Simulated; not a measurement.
Nudged elastic band, with input and output: HfN2H5Cl2 (part 2 of 2)

The same run, continued: HfN2H5Cl2, multiplicity 2; UHF/def2-SVP. The run did not end well. It belongs to a series of runs on one base structure; here: band between the two ends.

Geometry of the input (Å):
```
Hf -0.0173  -0.0834  -0.2259
Cl 0.0245  -0.3513  2.1622
N  1.8990  0.0201  -0.8832
H  2.6232  -0.6508  -0.6844
H  2.2864  0.7384  -1.4699
N  -0.8850  1.6689  -0.7525
H  -1.5697  1.7870  -1.4813
H  -0.7492  2.5574  -0.2981
Cl -1.2039  -1.8557  -1.3289
H  0.0344  0.3888  6.2112
```

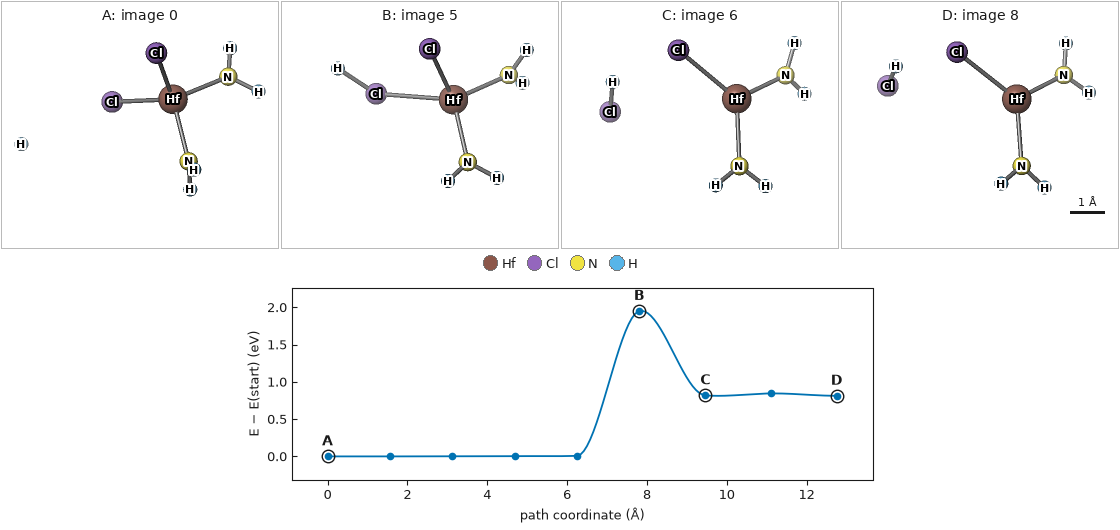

*Images of the last band (counted from 0; ball-and-stick, seen at a tilt) above the energy along the path; the line is a cubic interpolation that uses the forces.*

The highest image is number 5, 1.951 eV above the start and 1.138 eV above the end (the climbing image); the end lies 0.813 eV above the start. The path is 12.76 Å long. The band had not converged after 60 iterations.

```
Unfinished report: {"positions_ang":[[0.19784252200501862,0.2815722687848612,0.21401035802507465],[0.40249488650016374,0.48396956901790233,2.755276670205644],[1.8438893405439714,-0.07852453709211615,-0.9297957653590574],[1.9142087980886358,-0.9221812515468045,-1.4780160132948155],[2.6922787286268246,0.44708850640804687,-1.041193244806382],[-0.8695802863902639,1.788741146613086,-0.6405339808285349],[-0.5776967426616704,2.288290273047207,-1.462476292399533],[-1.7788325719597655,2.1110930933771566,-0.3555969065381031],[-1.1103700420945466,-1.752656303160296,0.46708500244857437],[-0.27183561265836925,-0.42799277544904485,3.720340172547135]],"unchecked":["starts","cluster_reference","orbital_swaps","neighbouring_geometries","increment"],"mean_field":{"relativity":"none","state":{"energy":{"ev":-29334.278995919096,"hartree":-1078.01486961158},"converged":true,"gradient_ev":0.00001258120616136358,"stability":{"kind":"minimum","curvature_ev":1.702446546221007},"curvature_floor_ev":0.00030000000000000003,"spin_squared":0.7858403315202729},"others":[],"fillings":{"estimated":0,"unestimated":0,"tried":0,"untried":0,"excluded_magnetic_sites":0},"n_dropped_functions":0,"n_trapped_functions":0,"passes":{"evaluations":4,"products":41},"factors":{"origin":"Cholesky decomposition","count":1280,"bound_ev":0.0007692049639343871},"gradient_stop_ev":0.00005107339638663021,"reference_kind":"stationary","symmetry":{"irreps":["A"],"axes":[[0.9980733641365017,-0.05676037834592285,-0.02505632158306442],[0.05674616690331114,0.9983878195206101,-0.0012784266359851424],[0.025088490250068905,-0.0001458866331562089,0.9996852236449544]],"occupied":[{"A":33},{"A":32}]},"held":{"pivots":1277,"left_out":0,"joined":3},"density_repulsion":{"missed_ev":0.00002224802780111185,"excess_ev":1.0054756632156639e-7,"most_excess_ev":0.0001755,"are_drawn_again":false,"n_first_factors":1280,"energy_change_ev":0.0,"n_dropped_ends":0}},"factors":{"origin":"Cholesky decomposition","count":1280,"bound_ev":0.0007692049639343871},"n_frozen":0,"n_occupied":[33,32],"n_virtual":[88,89],"reference":{"ev":-29334.278995919096,"hartree":-1078.01486961158},"total":{"ev":-29334.278995919096,"hartree":-1078.01486961158},"forces_ev_per_angstrom":[[-0.04046660435928227,-0.041694708205181,0.0642292124255556],[0.027854192264936295,0.0411529565693309,-0.17223067829748281],[-0.12683561583348524,-0.12634254930847402,0.030096882870912466],[0.09654493968996174,0.050955245666739986,0.00045623778899444727],[0.029987800199193768,0.04371265835054776,-0.011005319451853726],[0.13755306681216917,-0.10542873037729893,0.10359376517047668],[-0.11862236804302789,0.08253937878312267,-0.00458886790247398],[0.002033335958533538,0.06659623590955997,-0.08394703679417376],[0.015369443657273734,0.024844120865369503,-0.005649419593164427],[-0.023418190344362114,-0.03633460825321192,0.07904522378437351]],"charge_distribution":{"dipole_moment_e_ang":[0.31595856738391914,0.48757748708780285,-0.2774787774024636],"mulliken_charges_e":[1.2280177011754834,-0.19047052931026798,-0.642550223169386,0.16521689998747502,0.16069838575604223,-0.638179601872765,0.16229459470912655,0.16001352337411434,-0.43962098299951435,0.03458023234967056],"lowdin_charges_e":[-0.5733407010455238,0.3251310229128137,0.02256142226558211,0.024901603981360543,0.02017661337458554,0.03034452137672705,0.019735716096159983,0.0206022275367026,0.12808125385268454,-0.018193680351105357]},"n_threads":4,"memory_gib":4.261363637633622,"seconds":{"hamiltonian":2.080621381,"orbitals":0.0,"second_order":0.0,"solver_start":0.0,"cycles":0.0,"cycle":0.0,"perturbative":0.0,"full_ci_increment":0.0,"forces":0.0}}
this run last wrote the band of iteration 60 to [file]
Error: NEB band did not converge after 60 iterations: max|band force component| = 1.63e-1 eV/Å (threshold 5.0e-2); raise `neb.max_iterations` in a new run, which can start from the last band evaluated (`neb.initial_path`, with `crystal.atoms` and `neb.final_atoms` set to its first and last images), add images, or start from endpoints closer to local minima. Where this run's directory can be resumed (`checkpoint.write`), a resume goes on for up to `neb.max_iterations` more; to start a new run from the last band, take its images' positions from the `neb_iteration` event of iteration 60 (`data.images[].positions_ang`), in the event stream of the run that computed that iteration (not this run's, if it was resumed behind it). With `checkpoint.write`, `steps/00-neb/state/checkpoint.json` in the run directory holds the last saved band, under `neb.evaluated.images[].positions_ang` (a band under a hybrid functional on support functions is neither saved nor resumed: `neb.initial_path` says where its path is): check the last entry of `neb.iterations` there, which is earlier than 60 if that iteration was not saved or its write failed. If the band's step has no `state` directory and holds `state.next`, a write was cut short, and the file is under `state.next` instead (behind a loss of power it can be under `state.prev`)
this run wrote the band of iteration 60 to [file] as well, whether or not its events were kept: a new run's `neb.initial_path` can list its `images[].positions_ang`
a run's events are kept only if it was started with --events-out <file>, and are in that file
```

The last band as extended XYZ (Å, eV, eV/Å):
```
10
Properties=species:S:1:pos:R:3:forces:R:3 image=0 energy=-29336.22969
Hf   -0.0173   -0.0834   -0.2259    0.0033   0.0018   0.0004
Cl    0.0245   -0.3513    2.1622    0.0006   0.0001   0.0036
N     1.8990    0.0201   -0.8832   -0.0033  -0.0139   0.0039
H     2.6232   -0.6508   -0.6844   -0.0117   0.0128  -0.0034
H     2.2864    0.7384   -1.4699    0.0062   0.0023  -0.0017
N    -0.8850    1.6689   -0.7525    0.0005   0.0194   0.0003
H    -1.5697    1.7870   -1.4813    0.0105   0.0022   0.0117
H    -0.7492    2.5574   -0.2981   -0.0071  -0.0227  -0.0127
Cl   -1.2039   -1.8557   -1.3289    0.0011  -0.0019  -0.0014
H     0.0344    0.3888    6.2112    0.0000  -0.0001  -0.0005
10
Properties=species:S:1:pos:R:3:forces:R:3 image=1 energy=-29336.22958
Hf    0.0702    0.1002   -0.0854    0.0008   0.0008   0.0011
Cl    0.3924    0.3568    2.2831   -0.0002   0.0006  -0.0003
N     1.8991    0.0249   -0.9584   -0.0013  -0.0026  -0.0007
H     2.6566   -0.5765   -0.6789   -0.0004   0.0016  -0.0021
H     2.2020    0.5677   -1.7484    0.0012  -0.0004   0.0018
N    -0.8637    1.7064   -0.8911   -0.0015  -0.0013  -0.0004
H    -1.6587    1.6721   -1.5075    0.0010   0.0008  -0.0012
H    -0.6516    2.6720   -0.7017   -0.0003   0.0006   0.0015
Cl   -1.2290   -1.8448   -0.6279    0.0005  -0.0002   0.0003
H    -0.3749   -0.4595    6.1652    0.0000   0.0000  -0.0001
10
Properties=species:S:1:pos:R:3:forces:R:3 image=2 energy=-29336.22920
Hf    0.1589    0.2870    0.0883    0.0014  -0.0001  -0.0003
Cl    0.7112    0.9852    2.3215    0.0003   0.0006  -0.0005
N     1.8959    0.0293   -0.9264    0.0081  -0.0011  -0.0079
H     2.6932   -0.4939   -0.6036   -0.0043  -0.0020   0.0057
H     2.1053    0.3879   -1.8421   -0.0056   0.0028   0.0020
N    -0.8636    1.7155   -0.9195    0.0059  -0.0086   0.0049
H    -1.7336    1.5773   -1.4064   -0.0002   0.0067  -0.0033
H    -0.6211    2.6910   -0.9726   -0.0060   0.0019  -0.0017
Cl   -1.1768   -1.7080    0.0594    0.0006  -0.0003   0.0002
H    -0.7271   -1.2519    5.4505   -0.0002  -0.0001   0.0008
10
Properties=species:S:1:pos:R:3:forces:R:3 image=3 energy=-29336.22598
Hf    0.1829    0.3729    0.2063   -0.0100   0.0028   0.0041
Cl    0.7485    1.3682    2.3175    0.0001  -0.0007  -0.0040
N     1.8111   -0.0720   -0.9172    0.0321  -0.0060  -0.0140
H     2.3574   -0.9160   -0.8618   -0.0142   0.0095   0.0044
H     2.2312    0.5300   -1.6049   -0.0109  -0.0018   0.0060
N    -0.8271    1.7808   -0.8447   -0.0067   0.0105  -0.0188
H    -1.1100    1.7046   -1.8080    0.0037  -0.0031   0.0153
H    -1.1767    2.6519   -0.4809    0.0067  -0.0100   0.0025
Cl   -1.0535   -1.6700    0.4837    0.0004   0.0014  -0.0016
H    -0.7215   -1.5310    4.7592   -0.0012  -0.0026   0.0061
10
Properties=species:S:1:pos:R:3:forces:R:3 image=4 energy=-29336.22187
Hf    0.2376    0.2983    0.2152    0.0122  -0.0065  -0.0017
Cl    0.9438    1.1167    2.3616    0.0084   0.0077  -0.0075
N     1.8315   -0.0291   -0.9905   -0.0431   0.0106   0.0327
H     1.9426   -0.8249   -1.5965    0.0294   0.0048  -0.0207
H     2.6645    0.5333   -1.0418    0.0078  -0.0138  -0.0144
N    -0.8726    1.7397   -0.6799   -0.0414   0.0081   0.0214
H    -0.7228    2.1508   -1.5843    0.0193  -0.0069  -0.0156
H    -1.6941    2.1605   -0.2761    0.0132   0.0001  -0.0075
Cl   -1.0159   -1.7445    0.3729    0.0023   0.0063  -0.0056
H    -0.8722   -1.1815    4.4684   -0.0082  -0.0104   0.0189
10
Properties=species:S:1:pos:R:3:forces:R:3 image=5 energy=-29334.27900
Hf    0.1978    0.2816    0.2140   -0.0405  -0.0417   0.0642
Cl    0.4025    0.4840    2.7553    0.0279   0.0412  -0.1722
N     1.8439   -0.0785   -0.9298   -0.1268  -0.1263   0.0301
H     1.9142   -0.9222   -1.4780    0.0965   0.0510   0.0005
H     2.6923    0.4471   -1.0412    0.0300   0.0437  -0.0110
N    -0.8696    1.7887   -0.6405    0.1376  -0.1054   0.1036
H    -0.5777    2.2883   -1.4625   -0.1186   0.0825  -0.0046
H    -1.7788    2.1111   -0.3556    0.0020   0.0666  -0.0839
Cl   -1.1104   -1.7527    0.4671    0.0154   0.0248  -0.0056
H    -0.2718   -0.4280    3.7203   -0.0234  -0.0363   0.0790
10
Properties=species:S:1:pos:R:3:forces:R:3 image=6 energy=-29335.41102
Hf    0.0652   -0.0014   -0.4019   -0.0006  -0.0034  -0.0108
Cl   -0.0114    0.6068    3.7624   -0.0049   0.0009   0.0279
N     1.9534   -0.1159   -1.1831    0.0267  -0.0395  -0.0251
H     2.4860   -0.9578   -1.3325   -0.0085   0.0287   0.0158
H     2.5285    0.6568   -1.4754   -0.0146   0.0020  -0.0020
N    -0.8917    1.7770   -0.7266    0.0513  -0.0293  -0.0137
H    -0.5759    2.4869   -1.3675   -0.0618   0.0221   0.0334
H    -1.7337    2.1083   -0.2860    0.0167   0.0277  -0.0294
Cl   -0.9207   -1.8204    0.8898   -0.0032  -0.0062   0.0154
H    -0.4572   -0.5210    3.3699   -0.0011  -0.0029  -0.0116
10
Properties=species:S:1:pos:R:3:forces:R:3 image=7 energy=-29335.38473
Hf   -0.0213    0.0950   -0.4367    0.0015   0.0018  -0.0043
Cl    0.2434    0.2392    3.9103   -0.0009   0.0027   0.0007
N     1.9392   -0.0555   -0.9979    0.0095  -0.0065   0.0036
H     2.5393   -0.8410   -0.8055   -0.0046  -0.0009  -0.0023
H     2.4870    0.6311   -1.4877   -0.0070   0.0054  -0.0028
N    -0.9417    1.8623   -0.9402   -0.0041   0.0091   0.0075
H    -1.4408    2.0573   -1.7923    0.0031  -0.0071  -0.0092
H    -0.9944    2.6855   -0.3629    0.0028  -0.0040   0.0068
Cl   -1.0347   -1.7237    0.8453    0.0011   0.0002   0.0002
H    -0.3335   -0.7308    3.3166   -0.0014  -0.0005  -0.0003
10
Properties=species:S:1:pos:R:3:forces:R:3 image=8 energy=-29335.41695
Hf    0.0444    0.1019   -0.4561   -0.0030  -0.0059   0.0070
Cl    0.0987    0.0694    4.0040   -0.0004  -0.0008  -0.0006
N     2.0212    0.0560   -0.9779    0.0002   0.0000  -0.0016
H     2.6723   -0.6875   -0.7866   -0.0010   0.0002   0.0003
H     2.5278    0.7791   -1.4615    0.0000   0.0007  -0.0006
N    -0.9538    1.8173   -0.9492   -0.0001   0.0010  -0.0011
H    -1.9222    2.0195   -0.7629    0.0006  -0.0007   0.0002
H    -0.5637    2.6235   -1.4087    0.0002  -0.0001  -0.0014
Cl   -1.0269   -1.7261    0.7533    0.0038   0.0066  -0.0039
H    -0.4554   -0.8337    3.2948   -0.0004  -0.0009   0.0017
```

Outcome:

| quantity | value |
| --- | --- |
| outcome | not converged |
| highest image above the start (band not converged) | 1.951 eV |
| highest image above the end | 1.138 eV |
| hardware | 4 threads of Arm Neoverse V1, 24 GiB of memory available, shared host |
| wall time | 15 min (CPU time 55 min) |
| peak memory | 0.43 GiB |

What went wrong:

The run did not converge: “NEB band did not converge after 60 iterations: max|band force component| = 1.63e-1 eV/Å (threshold 5.0e-2); raise `neb.max_iterations` in a new run, which can start from the last band evaluated (`neb.initial_path`, with `crystal.atoms` and `neb.final_atoms` set to its first and last images), add images, or start from endpoints closer to local minima …” Its last values aren't those of a finished run.
